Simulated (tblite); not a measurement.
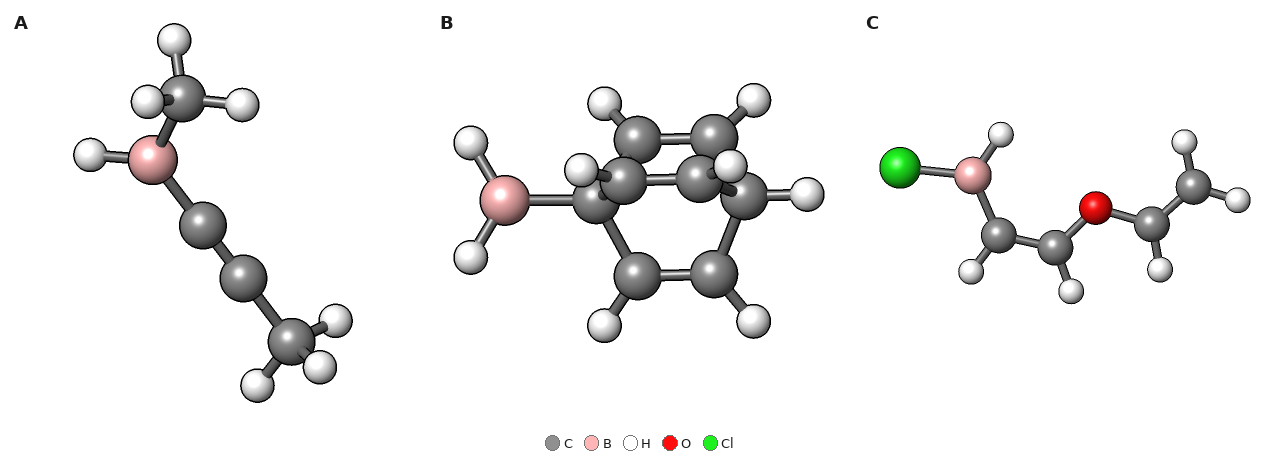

Source: calculation with tblite.

**Match each picture to its SMILES.**
(1) CBC#CC
(2) C=CO/C=C\BCl
(3) BC12C=CC(C=C1)C=C2

A is (1), B is (3), C is (2).

Cost: 3 timed runs behind this (inputs of 12 to 18 atoms) took 0.3 to 0.98 s of wall time each, on one thread of Arm Neoverse N1. The hosts were shared, so the times are rough.
